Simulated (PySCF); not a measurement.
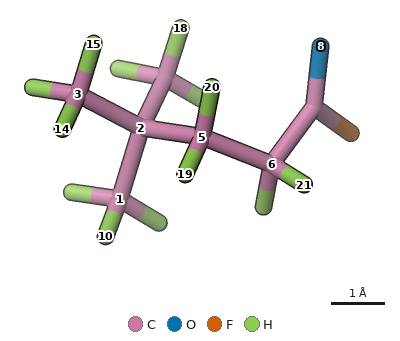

C$_{7}$H$_{13}$FO, before the relaxation. A stick model, seen at a tilt.

The start comes from GFN2-xTB. Its atoms were then displaced at random by about 0.01 Å.

All numbers below come from PBE0-D3(BJ)/def2-SVP geometry optimisation, gas phase in PySCF 2.14.0, density-fitted response routines.

```xyz
22

C    -1.3417   -0.7943    0.9798
C    -0.7169    0.0287   -0.1570
C    -1.8037    0.8948   -0.8360
C    -0.0879   -0.9219   -1.1941
C     0.3645    0.9771    0.3879
C     1.5828    0.2970    1.0135
C     2.5746   -0.1549   -0.0164
O     2.8880    0.3453   -1.0475
F     3.2029   -1.2957    0.4002
H    -1.7410   -0.1085    1.7622
H    -0.6705   -1.4697    1.4362
H    -2.1915   -1.3450    0.5926
H    -2.6106    0.2839   -1.2309
H    -2.2321    1.5990   -0.1074
H    -1.3604    1.4537   -1.6505
H     0.6064   -1.5817   -0.7329
H    -0.9063   -1.5236   -1.6293
H     0.3584   -0.3672   -1.9848
H    -0.0946    1.6116    1.1595
H     0.6944    1.6356   -0.4046
H     2.1064    1.0114    1.6356
H     1.3138   -0.5713    1.6375
```

Question: Predict the outcome.

Answer: Over 24 geometry steps the energy falls by 17.7 kJ/mol. The largest move after the best rigid fit is that of F9, 0.43 Å. By element the largest moves are F 0.43 Å, H 0.17 Å, O 0.10 Å, C 0.10 Å. Among the contacts that change: C1–H11 1.056 → 1.102 Å, C7–F9 1.367 → 1.343 Å, C1–H12 1.084 → 1.101 Å, C2–C3 1.547 → 1.530 Å. Bond angles that change, for instance: H16–C4–H18 111.8° → 107.8°, H21–C6–H22 108.2° → 104.9°, C2–C4–H17 107.4° → 110.3°.

Step by step:

| step | E − E(0), kJ/mol |
| --- | --- |
| 0 | 0.00 |
| 1 | -14.53 |
| 2 | -14.46 |
| 3 | -16.85 |
| 4 | -17.00 |
| 5 | -17.05 |
| 6 | -17.09 |
| 7 | -17.12 |
| 8 | -17.17 |
| 9 | -17.26 |
| 10 | -17.40 |
| 11 | -17.55 |
| 12 | -17.60 |
| 13 | -17.64 |
| 14 | -17.70 |
| 15 | -17.72 |
| 16 | -17.70 |
| 17 | -17.65 |
| 18 | -17.67 |
| 19 | -17.68 |
| 20 | -17.69 |
| 21 | -17.70 |
| 22 | -17.70 |
| 23 | -17.70 |
| 24 | -17.70 |

Final geometry:

```xyz
22

C    -1.4077   -0.7488    0.9787
C    -0.7325    0.0249   -0.1566
C    -1.7711    0.9193   -0.8367
C    -0.1727   -0.9630   -1.1830
C     0.3731    0.9403    0.4066
C     1.5913    0.2361    0.9875
C     2.6482   -0.0847   -0.0239
O     2.8078    0.3826   -1.0995
F     3.5077   -1.0003    0.4521
H    -1.8447   -0.0642    1.7233
H    -0.7026   -1.4129    1.5035
H    -2.2193   -1.3825    0.5884
H    -2.6084    0.3226   -1.2314
H    -2.1866    1.6552   -0.1297
H    -1.3256    1.4733   -1.6779
H     0.5333   -1.6762   -0.7273
H    -0.9876   -1.5587   -1.6234
H     0.3532   -0.4441   -1.9980
H    -0.0763    1.5766    1.1859
H     0.7198    1.6186   -0.3899
H     2.0957    0.8770    1.7325
H     1.3397   -0.6866    1.5323
```

After the run, drawn alike:

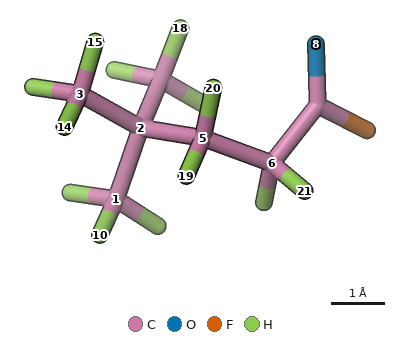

Timing: the PBE0-D3(BJ)/def2-SVP geometry optimisation behind this (22 atoms in its input) took 6.5 min (wall time) on one thread of Arm Neoverse V2, with a peak memory of 0.89 GiB. The host was shared, so the time is rough.
